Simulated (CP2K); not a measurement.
# C3H6S3 (1,3,5-trithiane), run twice

Aim: energy and gradient of C3H6S3 (1,3,5-trithiane) at GFN1-xTB.

The calculation is run with CP2K 2026.2.

3 further runs of the same task are left out: 3 set aside as unsound or not needed.

### Step 1. The system as given

C3H6S3: 12 atoms, total charge 0, spin state singlet. SMILES: `C1SCSCS1`. The shape is that of a GFN2-xTB optimisation. This is one conformer, not always the lowest.

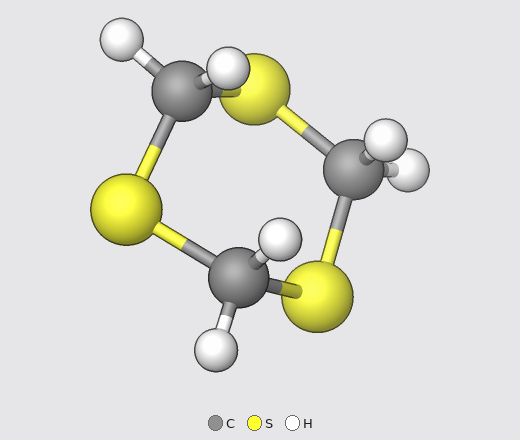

The structure, seen from a chosen angle (carbon grey, sulfur yellow, hydrogen white).

### Step 2. First attempt

molecule.pdb

```
HETATM    1 C    MOL A   1      -1.365  -0.706   0.387  1.00  0.00           C
HETATM    2 S    MOL A   1      -0.950  -0.926  -1.367  1.00  0.00           S
HETATM    3 C    MOL A   1       0.810  -0.488  -1.272  1.00  0.00           C
HETATM    4 S    MOL A   1       1.130   1.256  -0.880  1.00  0.00           S
HETATM    5 C    MOL A   1       0.503   1.256   0.825  1.00  0.00           C
HETATM    6 S    MOL A   1      -1.291   1.014   0.967  1.00  0.00           S
HETATM    7 H    MOL A   1      -2.396  -1.028   0.506  1.00  0.00           H
HETATM    8 H    MOL A   1      -0.698  -1.318   0.994  1.00  0.00           H
HETATM    9 H    MOL A   1       1.297  -1.118  -0.528  1.00  0.00           H
HETATM   10 H    MOL A   1       1.227  -0.665  -2.259  1.00  0.00           H
HETATM   11 H    MOL A   1       0.717   2.240   1.233  1.00  0.00           H
HETATM   12 H    MOL A   1       1.016   0.483   1.395  1.00  0.00           H
END
```

gas.inp

```
&GLOBAL
 PROJECT gas
 RUN_TYPE ENERGY_FORCE
 PRINT_LEVEL MEDIUM
&END

&FORCE_EVAL
 METHOD QS
 &DFT
  CHARGE 4
  &QS
   METHOD XTB
   EPS_DEFAULT 1.0E-10
   &XTB
    GFN_TYPE 1
    CHECK_ATOMIC_CHARGES F
   &END
  &END
  &POISSON
   PERIODIC NONE
   POISSON_SOLVER ANALYTIC
  &END
  &SCF
   SCF_GUESS ATOMIC
   EPS_SCF 1.0E-06
   MAX_SCF 42
   &OT
    MINIMIZER DIIS
    PRECONDITIONER FULL_ALL
   &END
   &OUTER_SCF
    EPS_SCF 1.0E-06
    MAX_SCF 2
   &END
  &END
  &PRINT
   &MOMENTS
    PERIODIC F
    REFERENCE COM
    MAX_MOMENT 1
   &END
   &MO_CUBES
    NLUMO 1
    NHOMO -1
    WRITE_CUBE F
   &END
   &HIRSHFELD OFF
   &END
  &END
 &END
 &SUBSYS
  &CELL
   ABC 15.7 15.6 15.7
   PERIODIC NONE
  &END
  &TOPOLOGY
   COORD_FILE_NAME molecule.pdb
   COORD_FILE_FORMAT PDB
   CONN_FILE_FORMAT OFF
   &CENTER_COORDINATES
   &END
  &END
 &END
 &PRINT
  &FORCES ON
  &END
 &END
&END
```

The run is started by

```sh
$ OMP_NUM_THREADS=1 cp2k.psmp -i gas.inp -o gas.out
```

Standard output:

```text
CP2K| version string:                                       CP2K version 2026.2
[...]
 GLOBAL| Method name                                                        CP2K
[...]
 GLOBAL| Run type                                                   ENERGY_FORCE
[...]
                             - Atoms:                                         12
[...]
                             - Spherical basis functions:                     51
[...]
 Number of electrons:                                                         32
[...]
     1 OT DIIS     0.15E+00    0.0     0.08885990       -16.9162230186 -1.69E+01
[...]
     5 OT DIIS     0.15E+00    0.0     0.00000061       -17.1765415488 -9.78E-11
  *** SCF run converged in     5 steps ***
[...]
 TB_DIPOLE| Moment [Debye]          3.28471110      -3.97610334       3.79033690
 TB_DIPOLE| Derivative [a.u.]       0.00000000       0.00000000       0.00000000
[...]
 ENERGY| Total FORCE_EVAL ( QS ) energy [hartree]            -17.176541548859987
 FORCES| Atomic forces [hartree/bohr]
 FORCES|   Atom     x               y               z               |f|
 FORCES|      1  3.15101073E-02 -3.85548906E-03  7.02717887E-03   3.25135802E-02
 FORCES|      2 -2.38661604E-04  4.05100934E-02  5.44433249E-03   4.08749971E-02
 FORCES|      3 -7.74460804E-04 -6.69605428E-03  3.16738146E-02   3.23831355E-02
 FORCES|      4 -4.07345231E-02 -1.43870617E-03 -4.31474076E-03   4.09876596E-02
 FORCES|      5  4.11166182E-03 -3.23085758E-02  6.10097287E-04   3.25748684E-02
 FORCES|      6  6.12889384E-03  3.42622765E-03 -4.04199284E-02   4.10252726E-02
 FORCES|      7 -4.46438720E-02 -1.02895992E-02  2.10449412E-03   4.58626216E-02
 FORCES|      8  4.42031530E-03 -1.11193767E-02  9.85362727E-03   1.55007643E-02
 FORCES|      9  9.73098678E-03 -1.06419544E-02  5.97269673E-03   1.56082159E-02
 FORCES|     10  1.48148607E-02 -4.37351486E-03 -4.34430944E-02   4.61075935E-02
 FORCES|     11  6.39317832E-03  4.33634756E-02  1.41313619E-02   4.60538721E-02
 FORCES|     12  9.28151356E-03 -6.57652628E-03  1.13601603E-02   1.60763937E-02
 FORCES| Sum    -2.94902991E-17 -3.98986399E-17  7.63278329E-17
[...]
```

It took 0.56 s on 1 thread of Arm Neoverse V2, shared host.

### Step 3. What went wrong

It ran to the end. The result can't be trusted all the same.

The fault: the charge typed isn't that of the species meant. To mend it: charge 0 in place of 4.

### Step 4. The mended input

molecule.pdb is that of step 2.

gas.inp

```
&FORCE_EVAL
  METHOD Quickstep
  &DFT
    ! Quickstep
    &QS
      METHOD XTB
      EPS_DEFAULT 1.0E-10
      &XTB
        GFN_TYPE 1
        CHECK_ATOMIC_CHARGES F
      &END XTB
    &END QS
    &POISSON
      PERIODIC NONE
      POISSON_SOLVER ANALYTIC
    &END POISSON
    &SCF
      SCF_GUESS ATOMIC
      EPS_SCF 1.0E-06
      MAX_SCF 50
      &OT
        MINIMIZER DIIS
        PRECONDITIONER FULL_ALL
      &END OT
      &OUTER_SCF
        EPS_SCF 1.0E-06
        MAX_SCF 10
      &END OUTER_SCF
    &END SCF
    &PRINT
      &MOMENTS
        PERIODIC F
        REFERENCE COM
        MAX_MOMENT 1
      &END MOMENTS
      &MO_CUBES
        NLUMO 1
        NHOMO -1
        WRITE_CUBE F
      &END MO_CUBES
      &HIRSHFELD OFF
      &END HIRSHFELD
    &END PRINT
  &END DFT
  &SUBSYS
    ! vacuum box
    &CELL
      ABC 15.7 15.6 15.7
      PERIODIC NONE
    &END CELL
    &TOPOLOGY
      COORD_FILE_NAME molecule.pdb
      COORD_FILE_FORMAT PDB
      CONN_FILE_FORMAT OFF
      &CENTER_COORDINATES
      &END CENTER_COORDINATES
    &END TOPOLOGY
  &END SUBSYS
  &PRINT
    &FORCES ON
    &END FORCES
  &END PRINT
&END FORCE_EVAL

&GLOBAL
  PROJECT_NAME gas
  RUN_TYPE ENERGY_FORCE
  PRINT_LEVEL MEDIUM
&END GLOBAL
```

The run is started by

```sh
$ OMP_NUM_THREADS=1 cp2k.psmp gas.inp > gas.out
```

Standard output:

```text
CP2K| version string:                                       CP2K version 2026.2
[...]
 GLOBAL| Method name                                                        CP2K
[...]
 GLOBAL| Run type                                                   ENERGY_FORCE
[...]
                             - Atoms:                                         12
[...]
                             - Spherical basis functions:                     51
[...]
 Number of electrons:                                                         36
[...]
     1 OT DIIS     0.15E+00    0.0     0.04081056       -20.5857703387 -2.06E+01
[...]
     9 OT DIIS     0.15E+00    0.0     0.00000026       -20.6468581523 -2.88E-10
  *** SCF run converged in     9 steps ***
[...]
 TB_DIPOLE| Moment [Debye]          0.77791849      -0.94237466       0.89547300
 TB_DIPOLE| Derivative [a.u.]       0.00000000       0.00000000       0.00000000
[...]
 ENERGY| Total FORCE_EVAL ( QS ) energy [hartree]            -20.646858152267953
 FORCES| Atomic forces [hartree/bohr]
 FORCES|   Atom     x               y               z               |f|
 FORCES|      1  2.91135914E-03  3.93857026E-03 -2.41375101E-03   5.46026937E-03
 FORCES|      2  1.21271898E-03  2.06962093E-03  1.88281596E-03   3.04942848E-03
 FORCES|      3 -4.01098300E-03  3.16338642E-03  2.80972722E-03   5.83005706E-03
 FORCES|      4 -2.48132358E-03 -1.59685966E-03  1.18883394E-03   3.18123461E-03
 FORCES|      5 -2.88672054E-03 -1.94627874E-03 -4.50987425E-03   5.69737854E-03
 FORCES|      6  1.82484654E-03 -1.41557901E-03 -2.25783660E-03   3.22982274E-03
 FORCES|      7 -1.98808993E-04 -8.65888643E-04  5.36309329E-04   1.03774556E-03
 FORCES|      8 -2.09032432E-03 -2.16219708E-03  1.43474679E-03   3.33212400E-03
 FORCES|      9  2.28098574E-03 -1.80392490E-03 -1.84789415E-03   3.44554114E-03
 FORCES|     10  9.57981153E-04 -8.41357473E-04 -4.38281697E-04   1.34822147E-03
 FORCES|     11  6.00332915E-04  1.59821894E-04  9.04465664E-04   1.09726970E-03
 FORCES|     12  1.87993596E-03  1.30068600E-03  2.71073881E-03   3.54599044E-03
 FORCES| Sum     5.00467723E-16  3.93999069E-16 -2.72351586E-16
[...]
```

Wall time 0.34 s (1 thread of Arm Neoverse V2, shared host).

### Step 5. What came out

Level: GFN1-xTB.

| quantity | value |
| --- | --- |
| total energy | -20.64686 Eh |
| dipole moment (from atomic charges alone) | 1.51 D |
| HOMO energy | -10.68 eV |
| dispersion energy | -17.40 kJ/mol |
| largest force on an atom | 0.300 eV/Å |

What this shows: The dipole comes from point charges on the atoms alone, without atomic dipoles, so it is partial. The largest force is 0.30 eV/Å: the shape isn't a stationary point for this species at this level.
